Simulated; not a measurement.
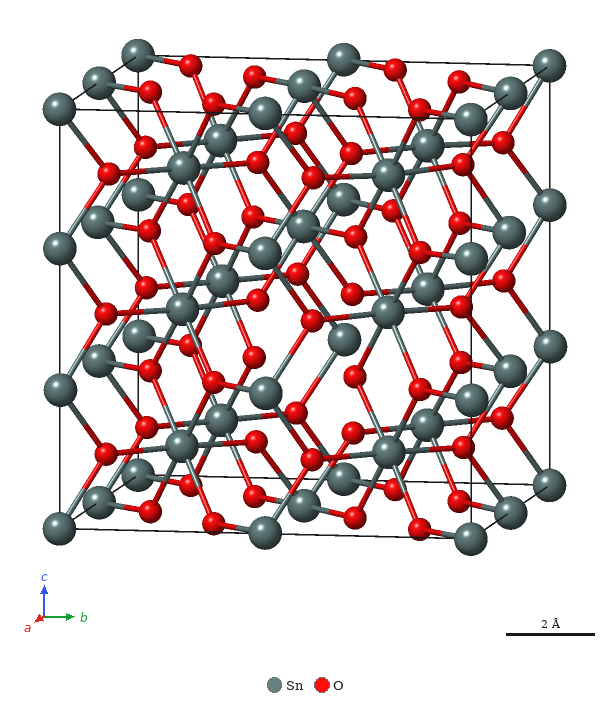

The input geometry (ball-and-stick view of the cell of the calculation, seen slightly off an axis). Near neighbours in the crystal (not all of them lie inside the picture): Sn has 6 O at 1.99 to 2.13 Å; Sn has 5 O at 2.02 to 2.13 Å; O has 3 Sn at 1.99 to 2.13 Å; O has 2 Sn at 2.05 to 2.11 Å.

**Sn23O47: geometry relaxation (part 1 of 3)**

The run: geometry relaxation of Sn23O47 (defect cell, 70 atoms in the cell). Method and program: DFT, PBEsol, PAW, plane waves.

Log:
```
Pseudopotentials: kind: paw
Functional definition: PBEsol
  exchange = pbesol_x
  correlation = pbesol_c
Crystal: 70 atoms, lattice volume = 876.665 Å³
Basis set: ecut = 420 eV, 17113 PW (Γ), exchange–correlation on 128×128×144 points (8 copies of the dense FFT grid, shifted against one another)
Bands: 373, of which v1, the nominal top of the filled ones, is band 302 counted from 1 (301 counted from 0)
Symmetry: 1 space group operations
k-points: 1
Non-local potential: Sn, projectors of the file, l = 0: 2, l = 1: 2, l = 2: 2, l = 3: 2
Non-local potential: O, projectors of the file, l = 0: 2, l = 1: 2, l = 2: 1
PAW form: soft (Blöchl's): semilocal exchange-correlation on the pseudo side does not see the compensation charge
PAW frozen core: Sn, regenerated for the run's functional, and the local potential with it (the file was generated under x = pbe(κ = 0.804, μ = 0.2195149727645171), c = pbe(β = 0.06672455060314922))
PAW frozen core: O, regenerated for the run's functional, and the local potential with it (the file was generated under x = pbe(κ = 0.804, μ = 0.2195149727645171), c = pbe(β = 0.06672455060314922))
PAW one-centre angular grid: Sn, 590 points (default); XC on 64 Gauss nodes
PAW one-centre angular grid: O, 110 points (default); XC on 64 Gauss nodes
Initial density: superposition of atomic densities (chi_scale 0.1, normalization cell, long waves kept (reshape's long-wave potential 0.46 eV rms))
Starting moments: Σ|m| = 1.998 μB on 9 of 70 sites
Initial wavefunctions: pseudopotential atomic-orbital guess
Functional: x = pbesol(κ = 0.804, μ = 0.12345679012345678), c = pbesol(β = 0.046)
SCF iter   1: F=—  HF=-163202.037506 eV  |F-HF|=—  |Δ(HF+E_count)|=         —  Δρ=4.23e-2 (↑3.86e-2 ↓4.23e-2)  dr2=4.34e1  dr2_m=5.00e-1  M=2.031 μB ∫|m|=2.166 μB  β_m=0.30  ethr=3.10e-3  ⟨swp⟩=5.0  Hψ=2717  notcnv=0  defer=57
preconditioner: auto → Resta (q_TF=auto, 2.564 Å⁻¹)  ε∞=3.5  [insulator: Δε(μ)=0.036 eV  Ē_g=19.472 eV  σ=0.010 eV  W_gap=0.72  n_scr=250 (ndim 8)  ℏωp=30.8 eV  f_vac=0.005  D(μ)=25.89/eV (n_scr^D=178)  ε∞_Penn≈3.5]
spin=Collinear: Resta preconditioning applied to the charge; magnetization (m = ρ↑ − ρ↓) channel mixes plain (no charge-response kernel on spin).
SCF iter   2: F=—  HF=-163196.170452 eV  |F-HF|=—  |Δ(HF+E_count)|=    5.87e0  Δρ=3.14e-2 (↑2.66e-2 ↓3.14e-2)  dr2=2.25e1  dr2_m=2.90e-1  M=1.302 μB ∫|m|=1.587 μB  β_m=0.30  ethr=3.10e-3  ⟨swp⟩=2.5  Hψ=1032  notcnv=0  defer=126
preconditioner: auto → Kerker (q_TF=auto, 2.564 Å⁻¹)  [metal: Δε(μ)=0.010 eV  Ē_g=19.334 eV  σ=0.010 eV  W_gap=0.24  n_scr=250 (ndim 8)  ℏωp=30.8 eV  f_vac=0.005  D(μ)=52.25/eV (n_scr^D=502)]
spin=Collinear: Kerker preconditioning applied to the charge; magnetization (m = ρ↑ − ρ↓) channel mixes plain (no charge-response kernel on spin).
SCF iter   3: F=—  HF=-163194.320051 eV  |F-HF|=—  |Δ(HF+E_count)|=    1.85e0  Δρ=2.48e-2 (↑1.99e-2 ↓2.48e-2)  dr2=1.15e1  dr2_m=4.67e-1  M=2.000 μB ∫|m|=2.236 μB  β_m=0.30  ethr=3.10e-3  ⟨swp⟩=2.0  Hψ=873  notcnv=0  defer=133
SCF iter   4: F=—  HF=-163192.684785 eV  |F-HF|=—  |Δ(HF+E_count)|=    1.64e0  Δρ=2.20e-2 (↑9.88e-3 ↓2.20e-2)  dr2=8.54e0  dr2_m=7.36e-1  M=2.000 μB ∫|m|=2.300 μB  β_m=0.30  ethr=1.91e-3  ⟨swp⟩=3.0  Hψ=966  notcnv=0  defer=133
SCF iter   5: F=—  HF=-163192.325601 eV  |F-HF|=—  |Δ(HF+E_count)|=   3.59e-1  Δρ=1.54e-2 (↑6.76e-3 ↓1.54e-2)  dr2=3.34e0  dr2_m=3.89e-1  M=2.000 μB ∫|m|=2.292 μB  β_m=0.30  ethr=1.41e-3  ⟨swp⟩=2.0  Hψ=870  notcnv=0  defer=129
SCF iter   6: F=—  HF=-163192.109742 eV  |F-HF|=—  |Δ(HF+E_count)|=   2.16e-1  Δρ=8.13e-3 (↑3.96e-3 ↓8.13e-3)  dr2=1.20e0  dr2_m=9.64e-2  M=2.000 μB ∫|m|=2.319 μB  β_m=0.30  ethr=5.53e-4  ⟨swp⟩=2.0  Hψ=647  notcnv=0  defer=129
SCF iter   7: F=—  HF=-163192.080249 eV  |F-HF|=—  |Δ(HF+E_count)|=   2.95e-2  Δρ=6.80e-3 (↑2.56e-3 ↓6.80e-3)  dr2=7.96e-1  dr2_m=8.50e-2  M=2.000 μB ∫|m|=2.369 μB  β_m=0.30  ethr=1.99e-4  ⟨swp⟩=2.0  Hψ=643  notcnv=0  defer=129
SCF iter   8: F=—  HF=-163192.102604 eV  |F-HF|=—  |Δ(HF+E_count)|=   2.24e-2  Δρ=8.56e-3 (↑1.91e-3 ↓8.56e-3)  dr2=1.23e0  dr2_m=1.42e-1  M=2.000 μB ∫|m|=2.418 μB  β_m=0.30  ethr=1.32e-4  ⟨swp⟩=2.0  Hψ=664  notcnv=0  defer=129
SCF iter   9: F=—  HF=-163192.142192 eV  |F-HF|=—  |Δ(HF+E_count)|=   3.96e-2  Δρ=1.26e-2 (↑1.69e-3 ↓1.26e-2)  dr2=2.41e0  dr2_m=3.00e-1  M=2.000 μB ∫|m|=2.467 μB  β_m=0.30  ethr=1.32e-4  ⟨swp⟩=2.5  Hψ=891  notcnv=0  defer=126
SCF iter  10: F=—  HF=-163192.157004 eV  |F-HF|=—  |Δ(HF+E_count)|=   1.48e-2  Δρ=9.59e-3 (↑2.07e-3 ↓9.59e-3)  dr2=1.80e0  dr2_m=1.40e-1  M=2.000 μB ∫|m|=2.498 μB  β_m=0.30  ethr=1.32e-4  ⟨swp⟩=2.0  Hψ=637  notcnv=0  defer=126
SCF iter  11: F=—  HF=-163192.119633 eV  |F-HF|=—  |Δ(HF+E_count)|=   3.74e-2  Δρ=5.68e-3 (↑2.01e-3 ↓5.68e-3)  dr2=6.77e-1  dr2_m=4.65e-2  M=2.000 μB ∫|m|=2.499 μB  β_m=0.30  ethr=1.32e-4  ⟨swp⟩=2.0  Hψ=637  notcnv=0  defer=126
SCF iter  12: F=—  HF=-163192.101244 eV  |F-HF|=—  |Δ(HF+E_count)|=   1.84e-2  Δρ=3.23e-3 (↑1.76e-3 ↓3.23e-3)  dr2=3.41e-1  dr2_m=1.27e-2  M=2.000 μB ∫|m|=2.516 μB  β_m=0.30  ethr=1.12e-4  ⟨swp⟩=2.0  Hψ=625  notcnv=0  defer=126
Mixer restart at iter 12: flushing history
spin-set hold released at iteration 12 (site moments contracting): the magnetisation degrees of freedom join the quasi-Newton model from the next iteration; the mixer history was flushed
SCF iter  13: F=—  HF=-163192.132755 eV  |F-HF|=—  |Δ(HF+E_count)|=   3.15e-2  Δρ=1.24e-2 (↑1.10e-3 ↓1.24e-2)  dr2=2.05e0  dr2_m=3.25e-1  M=2.000 μB ∫|m|=2.556 μB  β_m=0.11  ethr=5.64e-5  ⟨swp⟩=2.0  Hψ=918  notcnv=0  defer=126  recentre
SCF iter  14: F=—  HF=-163192.093902 eV  |F-HF|=—  |Δ(HF+E_count)|=   3.89e-2  Δρ=1.49e-3 (↑1.49e-3 ↓1.48e-3)  dr2=1.24e-1  dr2_m=4.74e-3  M=2.000 μB ∫|m|=2.523 μB  β_m=0.07  ethr=5.64e-5  ⟨swp⟩=2.0  Hψ=898  notcnv=0  defer=126
preconditioner: auto → Resta (q_TF=auto, 2.564 Å⁻¹)  ε∞=3.6  [insulator: Δε(μ)=0.075 eV  Ē_g=19.004 eV  σ=0.010 eV  W_gap=0.95  n_scr=250 (ndim 8)  ℏωp=30.8 eV  f_vac=0.025  D(μ)=4.55/eV (n_scr^D=18)  ε∞_Penn≈3.6]
spin=Collinear: Resta preconditioning applied to the charge; magnetization (m = ρ↑ − ρ↓) channel mixes plain (no charge-response kernel on spin).
SCF iter  15: F=—  HF=-163192.089002 eV  |F-HF|=—  |Δ(HF+E_count)|=   4.90e-3  Δρ=2.40e-3 (↑1.20e-3 ↓2.40e-3)  dr2=4.30e-2  dr2_m=2.27e-2  M=2.000 μB ∫|m|=2.535 μB  β_m=0.01  ethr=2.05e-5  ⟨swp⟩=1.0  Hψ=739  notcnv=0  defer=126
SCF iter  16: F=—  HF=-163192.091436 eV  |F-HF|=—  |Δ(HF+E_count)|=   2.43e-3  Δρ=1.90e-3 (↑1.14e-3 ↓1.90e-3)  dr2=1.50e-2  dr2_m=1.71e-2  M=2.000 μB ∫|m|=2.538 μB  β_m=0.03  ethr=7.13e-6  ⟨swp⟩=1.0  Hψ=620  notcnv=0  defer=126
SCF iter  17: F=—  HF=-163192.095953 eV  |F-HF|=—  |Δ(HF+E_count)|=   4.52e-3  Δρ=1.50e-3 (↑8.99e-4 ↓1.50e-3)  dr2=8.23e-3  dr2_m=1.07e-2  M=2.000 μB ∫|m|=2.562 μB  β_m=0.08  ethr=2.49e-6  ⟨swp⟩=2.0  Hψ=928  notcnv=0  defer=126
SCF iter  18: F=—  HF=-163192.101190 eV  |F-HF|=—  |Δ(HF+E_count)|=   5.24e-3  Δρ=1.38e-3 (↑5.76e-4 ↓1.38e-3)  dr2=1.85e-2  dr2_m=6.70e-3  M=2.000 μB ∫|m|=2.603 μB  β_m=0.14  ethr=1.36e-6  ⟨swp⟩=2.5  Hψ=953  notcnv=0  defer=126
SCF iter  19: F=—  HF=-163192.102160 eV  |F-HF|=—  |Δ(HF+E_count)|=   9.70e-4  Δρ=5.55e-4 (↑4.88e-4 ↓5.55e-4)  dr2=5.38e-3  dr2_m=5.16e-4  M=2.000 μB ∫|m|=2.618 μB  β_m=0.32  ethr=1.36e-6  ⟨swp⟩=2.0  Hψ=934  notcnv=0  defer=126
SCF iter  20: F=—  HF=-163192.101695 eV  |F-HF|=—  |Δ(HF+E_count)|=   4.65e-4  Δρ=4.23e-4 (↑1.87e-4 ↓4.23e-4)  dr2=1.32e-3  dr2_m=5.02e-4  M=2.000 μB ∫|m|=2.633 μB  β_m=0.37  ethr=8.91e-7  ⟨swp⟩=2.0  Hψ=922  notcnv=0  defer=126
relax step   1: F+E_penalty+E_count = -163192.10185986 eV  Δ(F+E_penalty+E_count) = +0.000e0 eV  max|allowed force component| = 3.004e0 eV/Å  Δτ_max = 0.0000 Å  (32 SCF iters, dr2 threshold 2.25e-5 eV, accepted)
Initial density: handed on by an earlier stage of this run
Starting moments: Σ|m| = 1.998 μB on 9 of 70 sites; this step starts from the density that it was given
Initial wavefunctions: those handed on with the density
preconditioner: auto → Resta (q_TF=auto, 2.564 Å⁻¹)  ε∞=3.6  [insulator: Δε(μ)=0.105 eV  Ē_g=19.092 eV  σ=0.010 eV  W_gap=0.99  n_scr=250 (ndim 8)  ℏωp=30.8 eV  f_vac=0.031  D(μ)=1.02/eV (n_scr^D=0)  ε∞_Penn≈3.6]
spin=Collinear: Resta preconditioning applied to the charge; magnetization (m = ρ↑ − ρ↓) channel mixes plain (no charge-response kernel on spin).
relax step   2: F+E_penalty+E_count = -163194.44053444 eV  Δ(F+E_penalty+E_count) = -2.339e0 eV  max|allowed force component| = 9.583e-1 eV/Å  Δτ_max = 0.1967 Å  (15 SCF iters, dr2 threshold 1.00e-4 eV, accepted)
preconditioner: auto → Resta (q_TF=auto, 2.564 Å⁻¹)  ε∞=3.6  [insulator: Δε(μ)=0.126 eV  Ē_g=19.096 eV  σ=0.010 eV  W_gap=1.00  n_scr=250 (ndim 8)  ℏωp=30.8 eV  f_vac=0.036  D(μ)=0.39/eV (n_scr^D=0)  ε∞_Penn≈3.6]
spin=Collinear: Resta preconditioning applied to the charge; magnetization (m = ρ↑ − ρ↓) channel mixes plain (no charge-response kernel on spin).
relax step   3: F+E_penalty+E_count = -163194.71911541 eV  Δ(F+E_penalty+E_count) = -2.786e-1 eV  max|allowed force component| = 5.531e-1 eV/Å  Δτ_max = 0.1776 Å  (17 SCF iters, dr2 threshold 5.74e-5 eV, accepted)
preconditioner: auto → Resta (q_TF=auto, 2.564 Å⁻¹)  ε∞=3.6  [insulator: Δε(μ)=0.100 eV  Ē_g=19.111 eV  σ=0.010 eV  W_gap=0.99  n_scr=250 (ndim 8)  ℏωp=30.8 eV  f_vac=0.036  D(μ)=1.34/eV (n_scr^D=0)  ε∞_Penn≈3.6]
spin=Collinear: Resta preconditioning applied to the charge; magnetization (m = ρ↑ − ρ↓) channel mixes plain (no charge-response kernel on spin).
relax step   4: F+E_penalty+E_count = -163194.83790281 eV  Δ(F+E_penalty+E_count) = -1.188e-1 eV  max|allowed force component| = 4.219e-1 eV/Å  Δτ_max = 0.1592 Å  (17 SCF iters, dr2 threshold 3.11e-5 eV, accepted)
preconditioner: auto → Resta (q_TF=auto, 2.564 Å⁻¹)  ε∞=3.6  [insulator: Δε(μ)=0.114 eV  Ē_g=19.103 eV  σ=0.010 eV  W_gap=0.99  n_scr=250 (ndim 8)  ℏωp=30.8 eV  f_vac=0.036  D(μ)=0.68/eV (n_scr^D=0)  ε∞_Penn≈3.6]
spin=Collinear: Resta preconditioning applied to the charge; magnetization (m = ρ↑ − ρ↓) channel mixes plain (no charge-response kernel on spin).
relax step   5: F+E_penalty+E_count = -163194.95885062 eV  Δ(F+E_penalty+E_count) = -1.209e-1 eV  max|allowed force component| = 9.415e-2 eV/Å  Δτ_max = 0.0672 Å  (13 SCF iters, dr2 threshold 5.93e-5 eV, accepted)
preconditioner: auto → Resta (q_TF=auto, 2.564 Å⁻¹)  ε∞=3.6  [insulator: Δε(μ)=0.112 eV  Ē_g=19.101 eV  σ=0.010 eV  W_gap=0.99  n_scr=250 (ndim 8)  ℏωp=30.8 eV  f_vac=0.036  D(μ)=0.73/eV (n_scr^D=0)  ε∞_Penn≈3.6]
spin=Collinear: Resta preconditioning applied to the charge; magnetization (m = ρ↑ − ρ↓) channel mixes plain (no charge-response kernel on spin).
SCF iter  15: F=-163194.962707 eV  HF=-163194.962707 eV  |F-HF|=1.57e-8  |Δ(HF+E_count)|=   3.86e-8  Δρ=1.22e-6 (↑1.09e-6 ↓1.22e-6)  dr2=3.71e-8  dr2_m=1.52e-9  M=2.000 μB ∫|m|=2.219 μB  ethr=1.66e-11  ⟨swp⟩=16.0  Hψ=5347  notcnv=0
SCF 6 converged in 15 iterations: F = -163194.962707 eV  dr2 = 3.71e-8
  greatest PAW one-centre occupation: 0.997 electrons in one spin orbital (limit 2), on the Sn atom at site 16 (counted from 0), in its partial waves of l = 2
relax step   6: F+E_penalty+E_count = -163194.96270669 eV  Δ(F+E_penalty+E_count) = -3.856e-3 eV  max|allowed force component| = 3.219e-2 eV/Å  Δτ_max = 0.0124 Å  (15 SCF iters, accepted)
```

A run of the PBEsol relaxation behind this (70 atoms in its input) took 8.1 s (wall time) on one NVIDIA GB200 GPU, with 8 threads of Arm Neoverse V2. Command: `dft run in.yaml --threads 8 --pin off --max-ram 118750MiB --runs-dir r --events-out ev --progress --plain --backend cuda --devices 0, --max-vram 170GiB`. The host was shared, so the time is rough. The program was a development build.
